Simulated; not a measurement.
# Cs on Au(111): change of the work function, part 2 of 3

How does one ordered layer of Cs (fcc site) change the work function of Au(111), and what dipole does each adsorbate carry?

Plane-wave DFT, PBE, built-in PAW.

So far, work function, upper face (eV): step 2 (the clean slab) 5.16.

### 3. Adsorbate added

System of this step: Cs/Au(111). The cell holds 17 atoms: 16 Au and 1 Cs. Cell: a = 5.770 Å, b = 5.770 Å, c = 28.834 Å, α = 90.0°, β = 90.0°, γ = 60.0°. Vacuum lies along c.

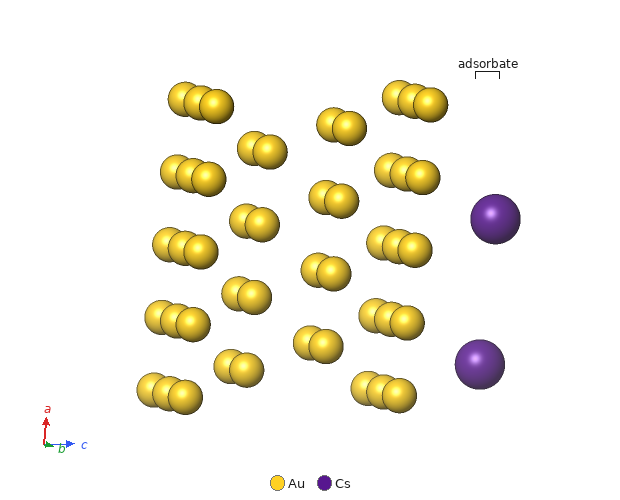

The cell of this step (gold yellow, caesium purple). 2×1×1 cells are drawn. Some periodic images of atoms are drawn too.

The clean slab as it ended is repeated in the plane and the adsorbate is set on one face; the cell's size fixes the coverage, and the k-mesh shrinks with it to keep the sampling density about even. Adsorbate and upper layers relax, since the dipole depends on the height.

File input.yaml:

```yaml
crystal:
  lattice:
    - [5.7699913344, 0.0, 0.0]
    - [2.8849956672, 4.9969590752, 0.0]
    - [0.0, 0.0, 28.833980796]
  atoms:
    - { symbol: Au, position: [0.0, 0.0, 0.3121317193] }
    - { symbol: Au, position: [0.1666666667, 0.1666666667, 0.3938266165] }
    - { symbol: Au, position: [0.3333333333, 0.3333333333, 0.4783451392] }
    - { symbol: Au, position: [0.0, 0.0, 0.5650308685] }
    - { symbol: Au, position: [0.0, 0.5, 0.3121317193] }
    - { symbol: Au, position: [0.1666666667, 0.6666666667, 0.3938266165] }
    - { symbol: Au, position: [0.3333333333, 0.8333333333, 0.4783451392] }
    - { symbol: Au, position: [0.0, 0.5, 0.5650308685] }
    - { symbol: Au, position: [0.5, 0.0, 0.3121317193] }
    - { symbol: Au, position: [0.6666666667, 0.1666666667, 0.3938266165] }
    - { symbol: Au, position: [0.8333333333, 0.3333333333, 0.4783451392] }
    - { symbol: Au, position: [0.5, 0.0, 0.5650308685] }
    - { symbol: Au, position: [0.5, 0.5, 0.3121317193] }
    - { symbol: Au, position: [0.6666666667, 0.6666666667, 0.3938266165] }
    - { symbol: Au, position: [0.8333333333, 0.8333333333, 0.4783451392] }
    - { symbol: Au, position: [0.5, 0.5, 0.5650308685] }
    - { symbol: Cs, position: [0.1666666667, 0.1666666667, 0.6878682807] }
kpoints:
  mp_grid: { grid: [6, 6, 1] }
hamiltonian:
  xc: pbe
scf:
  occupations: { method: fermi_dirac, width: 0.1 }
  convergence: { dr2_threshold: 1.0e-08 }
efield:
  axis: 3
  dipole_correction: true
  ramp_position: 0.97
  ramp_width: 0.06
relax:
  f_tol: 0.02
  max_steps: 60
  constraints: [{ sites: [0, 1, 4, 5, 8, 9, 12, 13] }]
output:
  dos: { projected: true, e_range: [-8, 4] }
  write_potential: true
  write_density: true
  volumetric_format: npy
  elf: true
```

Launch:

```bash
$ dft run input.yaml --threads 4 --pin off --max-ram 6144MiB --backend cpu --events-out ev --progress --plain --runs-dir out
```

Numbers of over 12 decimals in the logs are rounded to 6 here.

Log:

```text
[...]
Crystal: 17 atoms, lattice volume = 831.353 Å³
Basis set: ecut = 420 eV, 16309 PW (Γ), exchange–correlation on 80×80×400 points (8 copies of the dense FFT grid, shifted against one another)
Bands: 188, of which v1, the nominal top of the filled ones, is band 157 counted from 1 (156 counted from 0)
Symmetry: 6 space group operations
[...]
k-points: 7 of 36 (time reversal used)
[...]
SCF iter   1: F=—  HF=-216058.608545 eV  |F-HF|=—  |Δ(HF+E_count)|=         —  Δρ=2.84e-3  dr2=2.14e0  ethr=1.77e-3  p=0.476 e·Å  D=1.04e-1 V/Å  ΔV_dip=-2.99 eV  dr2_dipole=2.02e-1  V_vac-E_F(+/−)=1.65/4.64 eV  ⟨swp⟩=7.0  Hψ=5349  notcnv=0  defer=66
[...]
SCF iter  11: F=-216058.543416 eV  HF=-216058.543416 eV  |F-HF|=5.03e-9  |Δ(HF+E_count)|=   1.07e-8  Δρ=4.06e-7  dr2=7.37e-9  ethr=3.19e-12  p=0.491 e·Å  D=1.07e-1 V/Å  ΔV_dip=-3.08 eV  dr2_dipole=9.70e-10  V_vac-E_F(+/−)=2.05/5.13 eV  ⟨swp⟩=16.1  Hψ=10045  notcnv=0
SCF 1 converged in 11 iterations: F = -216058.543416 eV  dr2 = 7.37e-9
[...]
relax step   1: F+E_penalty+E_count = -216058.54341623 eV  Δ(F+E_penalty+E_count) = +0.000e0 eV  max|allowed force component| = 5.459e-1 eV/Å  Δτ_max = 0.0000 Å  (11 SCF iters, accepted)
[...]
SCF iter   1: F=—  HF=-216058.610047 eV  |F-HF|=—  |Δ(HF+E_count)|=         —  Δρ=1.82e-3  dr2=3.17e-2  ethr=7.31e-6  p=0.491 e·Å  D=1.07e-1 V/Å  ΔV_dip=-3.08 eV  dr2_dipole=6.71e-4  V_vac-E_F(+/−)=2.07/5.15 eV  ⟨swp⟩=2.7  Hψ=4577  notcnv=0  defer=99
[...]
eigensolver tolerance schedule calibrated: the retry pair's looser diagonalisation under-reported the residual by θ = 0.28 (0.11/decade); ethr = c·dr2/N_el runs at the constant in force after the calibration composes with the one it found (an armed cap, an earlier calibration), c = 8.9e-2
[...]
SCF iter   2: F=—  HF=-216058.609897 eV  |F-HF|=—  |Δ(HF+E_count)|=   1.50e-4  Δρ=1.15e-3  dr2=3.83e-2  ethr=7.31e-6  p=0.496 e·Å  D=1.08e-1 V/Å  ΔV_dip=-3.12 eV  dr2_dipole=3.60e-3  V_vac-E_F(+/−)=2.03/5.15 eV  ⟨swp⟩=2.0  Hψ=2288  notcnv=0  defer=99
[...]
SCF iter  10: F=-216058.602398 eV  HF=-216058.602398 eV  |F-HF|=1.92e-9  |Δ(HF+E_count)|=   1.09e-8  Δρ=3.63e-7  dr2=2.59e-9  ethr=2.84e-12  p=0.500 e·Å  D=1.09e-1 V/Å  ΔV_dip=-3.14 eV  dr2_dipole=4.12e-10  V_vac-E_F(+/−)=2.00/5.14 eV  ⟨swp⟩=14.1  Hψ=8909  notcnv=0
SCF 2 converged in 10 iterations: F = -216058.602398 eV  dr2 = 2.59e-9
[...]
relax step   2: F+E_penalty+E_count = -216058.60239811 eV  Δ(F+E_penalty+E_count) = -5.898e-2 eV  max|allowed force component| = 5.265e-1 eV/Å  Δτ_max = 0.1017 Å  (10 SCF iters, accepted)
SCF iter   1: F=—  HF=-216058.705393 eV  |F-HF|=—  |Δ(HF+E_count)|=         —  Δρ=1.25e-3  dr2=2.20e-2  ethr=2.07e-4  p=0.500 e·Å  D=1.09e-1 V/Å  ΔV_dip=-3.14 eV  dr2_dipole=6.28e-3  V_vac-E_F(+/−)=2.01/5.16 eV  ⟨swp⟩=4.7  Hψ=3046  notcnv=0  defer=89
[...]
SCF iter  10: F=-216058.701931 eV  HF=-216058.701931 eV  |F-HF|=4.37e-10  |Δ(HF+E_count)|=   3.11e-9  Δρ=1.78e-7  dr2=1.21e-9  ethr=3.19e-12  p=0.524 e·Å  D=1.14e-1 V/Å  ΔV_dip=-3.29 eV  dr2_dipole=3.75e-10  V_vac-E_F(+/−)=1.87/5.16 eV  ⟨swp⟩=13.7  Hψ=8765  notcnv=0
SCF 3 converged in 10 iterations: F = -216058.701931 eV  dr2 = 1.21e-9
relax step   3: F+E_penalty+E_count = -216058.70193149 eV  Δ(F+E_penalty+E_count) = -9.953e-2 eV  max|allowed force component| = 3.280e-1 eV/Å  Δτ_max = 0.1967 Å  (10 SCF iters, accepted)
[...]
relax step   4: F+E_penalty+E_count = -216058.74015956 eV  Δ(F+E_penalty+E_count) = -3.823e-2 eV  max|allowed force component| = 6.234e-2 eV/Å  Δτ_max = 0.1965 Å  (11 SCF iters, accepted)
SCF iter   1: F=—  HF=-216058.748805 eV  |F-HF|=—  |Δ(HF+E_count)|=         —  Δρ=1.23e-3  dr2=1.22e-2  ethr=1.53e-5  p=0.551 e·Å  D=1.20e-1 V/Å  ΔV_dip=-3.46 eV  dr2_dipole=9.36e-4  V_vac-E_F(+/−)=1.70/5.16 eV  ⟨swp⟩=4.7  Hψ=3539  notcnv=0  defer=98
[...]
SCF iter  10: F=-216058.745158 eV  HF=-216058.745158 eV  |F-HF|=4.95e-10  |Δ(HF+E_count)|=   4.25e-9  Δρ=2.67e-7  dr2=2.72e-9  ethr=3.19e-12  p=0.553 e·Å  D=1.20e-1 V/Å  ΔV_dip=-3.47 eV  dr2_dipole=6.86e-10  V_vac-E_F(+/−)=1.69/5.16 eV  ⟨swp⟩=13.6  Hψ=8508  notcnv=0
SCF 5 converged in 10 iterations: F = -216058.745158 eV  dr2 = 2.72e-9
[...]
relax step   5: F+E_penalty+E_count = -216058.74515823 eV  Δ(F+E_penalty+E_count) = -4.999e-3 eV  max|allowed force component| = 8.784e-3 eV/Å  Δτ_max = 0.0463 Å  (10 SCF iters, accepted)
NSCF: frozen V_eff on 7 k-points
[...]
WARN: The output density's exchange-correlation potential varies sharply where the density is thin. Do not read a vacuum level from v_tot or v_xc, or from such a field of the output density. On a cell that repeats whose density bears no net charge and no dipole along the vacuum's axis use v_es (v_loc + v_h of the components); under efield.dipole_correction with no amplitude use v_es + v_field, which holds any externa [...]
SCF converged after 10 iterations
Free energy (F): -216058.745158 eV
[...]
Internal energy: -216058.433048 eV  (E = F + TS)
E sigma→0 (E₀):  -216058.589103 eV
Entropy (-TS):   -0.312110 eV (-18.359 meV/atom)
Fermi energy:    5.128498 eV
Dipole field:    D = 0.120244 V/Å  (p = 0.552443 e·Å, saw-weighted, corrected)
Work function:   Φ+ = 1.6894 eV   Φ− = 5.1566 eV
[...]
--- Forces (eV/Å), atoms counted from 1 ---
  atom   1  Au     0.00779940     0.00450299    -0.49672576
  atom   2  Au     0.00000000     0.00000000     0.51557377
  atom   3  Au     0.00302999     0.00174936    -0.00154630
  atom   4  Au     0.00073149     0.00042233    -0.00878359
  atom   5  Au    -0.00000000    -0.00900597    -0.49672576
  atom   6  Au     0.03494928    -0.02017798     0.49904960
  atom   7  Au    -0.00000000    -0.00349873    -0.00154630
  atom   8  Au     0.00000000    -0.00084466    -0.00878359
  atom   9  Au    -0.00779940     0.00450299    -0.49672576
  atom  10  Au     0.00000000     0.04035595     0.49904960
  atom  11  Au    -0.00302999     0.00174936    -0.00154630
  atom  12  Au    -0.00073149     0.00042233    -0.00878359
  atom  13  Au    -0.00000000     0.00000000    -0.50472589
  atom  14  Au    -0.03494928    -0.02017798     0.49904960
  atom  15  Au     0.00000000    -0.00000000     0.00766636
  atom  16  Au     0.00000000    -0.00000000    -0.00055259
  atom  17  Cs     0.00000000     0.00000000     0.00593303
  max |Σ_I F_I| component: 1.23e-4 eV/Å
--- Band table (eV; the first three rows and the last of 7) ---
  k-point 0: bands = [... 153 lower, 5.0905, 5.0977, 5.0977, 5.3957, 6.0031, 6.0349, 6.0349, 6.3311, ... 27 higher]
  k-point 1: bands = [... 153 lower, 4.2178, 5.1155, 5.1253, 5.1352, 5.3815, 5.6087, 5.6554, 5.7548, ... 27 higher]
  k-point 2: bands = [... 153 lower, 4.1564, 4.6305, 5.1325, 5.1337, 5.6103, 5.6234, 5.7112, 6.2462, ... 27 higher]
  k-point 6: bands = [... 153 lower, 3.0061, 3.9317, 3.9459, 4.0274, 5.7847, 5.8408, 5.8836, 6.6785, ... 27 higher]
--- Relaxed structure (5 steps of the walk, 5 accepted, 0 SCFs on fresh bases) ---
  F+E_penalty+E_count = -216058.74515823 eV   max|allowed force component| = 8.784e-3 eV/Å
  atoms:
    - { symbol: Au, position: [-1.795949010449182e-17, -1.7959490104491818e-17, 0.312132] }
    - { symbol: Au, position: [0.166667, 0.166667, 0.393827] }
    - { symbol: Au, position: [0.333772, 0.333772, 0.479190] }
    - { symbol: Au, position: [-0.00132467, -0.00132467, 0.566423] }
    - { symbol: Au, position: [2.7755575615628914e-17, 0.500000, 0.312132] }
    - { symbol: Au, position: [0.166667, 0.666667, 0.393827] }
    - { symbol: Au, position: [0.333772, 0.832455, 0.479190] }
    - { symbol: Au, position: [-0.00132467, 0.502649, 0.566423] }
    - { symbol: Au, position: [0.500000, -1.7959490104491818e-17, 0.312132] }
    - { symbol: Au, position: [0.666667, 0.166667, 0.393827] }
    - { symbol: Au, position: [0.832455, 0.333772, 0.479190] }
    - { symbol: Au, position: [0.502649, -0.00132467, 0.566423] }
    - { symbol: Au, position: [0.500000, 0.500000, 0.312132] }
    - { symbol: Au, position: [0.666667, 0.666667, 0.393827] }
    - { symbol: Au, position: [0.833333, 0.833333, 0.477788] }
    - { symbol: Au, position: [0.500000, 0.500000, 0.571997] }
    - { symbol: Cs, position: [0.166667, 0.166667, 0.671359] }
```

The job ended after 58 s (4 threads of AMD EPYC 9R45, shared host; peak memory 3.6 GiB).

The steps of the relaxation:

```csv
step,energy less that of the first step (eV),largest force component (eV/Å)
1,0.0000,0.5459
2,-0.0590,0.5264
3,-0.1585,0.3280
4,-0.1967,0.0623
5,-0.2017,0.0088
```

Forces are held to the 6 operations that the run works with; a distortion that breaks them can't arise in this run.

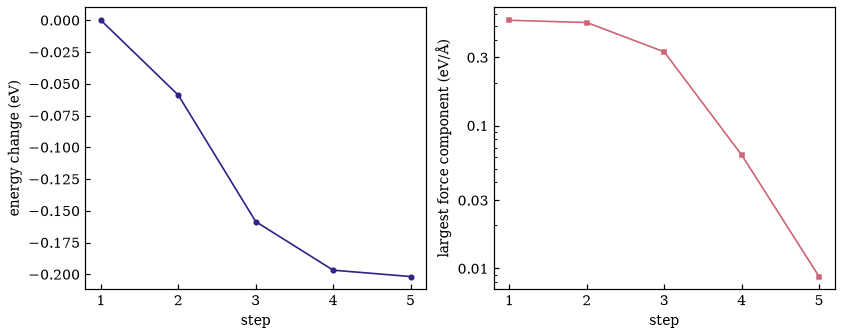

Energy and largest force along the relaxation.

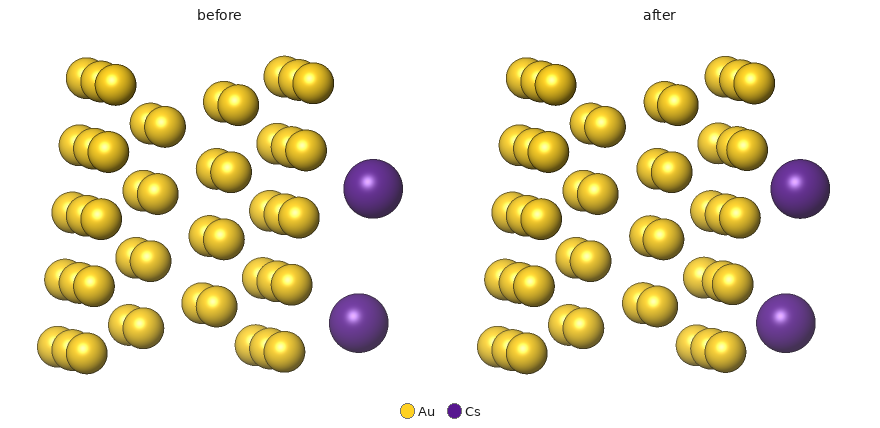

The structure before and after the relaxation, drawn at the same scale.

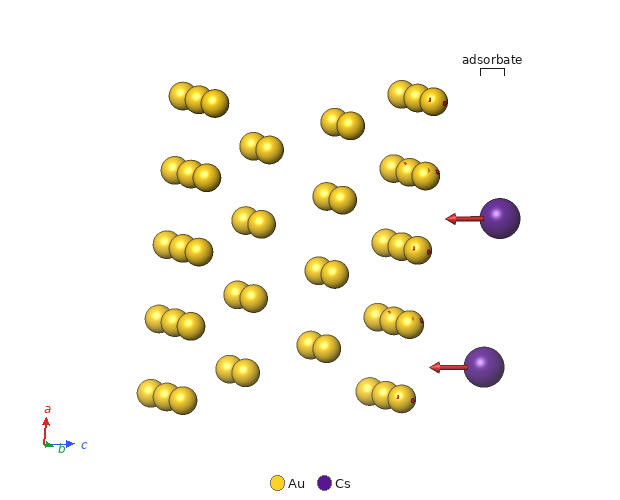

Displacements in the relaxation, exaggerated; the longest in the cell stands for 0.48 Å. 2×1×1 cells are drawn. Some periodic images of atoms are drawn too.

The atoms that moved most (Å):

```csv
atom,dx,dy,dz,length
Cs17,0.000,0.000,-0.476,0.476
Au16,0.000,0.000,0.201,0.201
Au4,-0.011,-0.007,0.040,0.042
Au8,0.000,0.013,0.040,0.042
Au12,0.011,-0.007,0.040,0.042
Au7,0.000,-0.004,0.024,0.025
Au11,-0.004,0.002,0.024,0.025
Au3,0.004,0.002,0.024,0.025
```

Final coordinates:

```cif
data_structure
_symmetry_space_group_name_H-M 'P 1'
_symmetry_Int_Tables_number 1
_cell_length_a 5.7700
_cell_length_b 5.7700
_cell_length_c 28.8340
_cell_angle_alpha 90.000
_cell_angle_beta 90.000
_cell_angle_gamma 60.000
_cell_volume 831.35
loop_
_atom_site_label
_atom_site_type_symbol
_atom_site_fract_x
_atom_site_fract_y
_atom_site_fract_z
_atom_site_occupancy
Au1 Au 0.00000 0.00000 0.31213 1
Au2 Au 0.16667 0.16667 0.39383 1
Au3 Au 0.33377 0.33377 0.47919 1
Au4 Au 0.99868 0.99868 0.56642 1
Au5 Au 0.00000 0.50000 0.31213 1
Au6 Au 0.16667 0.66667 0.39383 1
Au7 Au 0.33377 0.83246 0.47919 1
Au8 Au 0.99868 0.50265 0.56642 1
Au9 Au 0.50000 0.00000 0.31213 1
Au10 Au 0.66667 0.16667 0.39383 1
Au11 Au 0.83246 0.33377 0.47919 1
Au12 Au 0.50265 0.99868 0.56642 1
Au13 Au 0.50000 0.50000 0.31213 1
Au14 Au 0.66667 0.66667 0.39383 1
Au15 Au 0.83333 0.83333 0.47779 1
Au16 Au 0.50000 0.50000 0.57200 1
Cs17 Cs 0.16667 0.16667 0.67136 1
```

Numbers from this step:

```yaml
energy_at_zero_smearing: -216058.5891 eV
work_function_upper_face: 1.689 eV
work_function_lower_face: 5.157 eV
dipole_along_the_normal: 0.5524 e·Å
step_between_the_vacuum_levels: -3.467 eV
```

The electron's electrostatic potential energy less the Fermi level oscillates, so the rows of the table below give means over windows of 1 Å about each position, cut where the curve ends. Its maxima inside the range that stand out by 2 % of the span (Å: eV): 12.5: -7.81, 15.1: -6.71, 18.3: -0.0257. Its minima: 11.0: -8.69, 13.7: -8.47, 16.3: -8.20, 19.6: -1.60.

Running mean over 2.356 Å of the planar mean; the ramp of the sawtooth is left out. Table of electron's electrostatic potential energy less the Fermi level by z; means over each step:

```csv
z (Å),electron's electrostatic potential energy less the Fermi level (eV)
4,5.16
5,5.15
6,5.07
7,3.71
8,-3.25
9,-8.09
10,-8.60
11,-8.67
12,-8.19
13,-8.02
14,-8.22
15,-6.93
16,-7.82
17,-6.41
18,-1.14
19,-0.934
20,-1.28
21,0.264
22,1.30
23,1.56
24,1.65
25,1.68
```

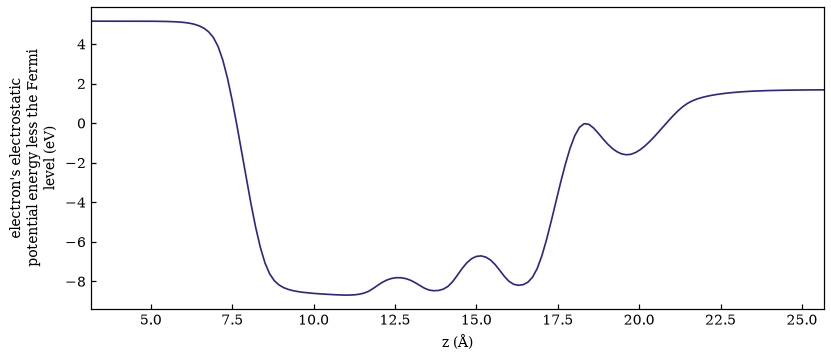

Electron's electrostatic potential energy less the Fermi level against z.

(Part 2 of 3 ends here.)

[Logs are printed without paths, hosts, clocks, repeated set-up lines and the standing remarks that a program may print on its own settings, such as how far it seeks lower states.]

[Hosts, paths, dates, database ids (printed as entryN), source tags and the programs' standing remarks are cut or masked in the printed files.]

[Maps of the electrostatic potential energy from the program leave out the sawtooth potential of an applied field or a dipole correction, so their vacuum need not be flat; planar profiles and work functions include it.]
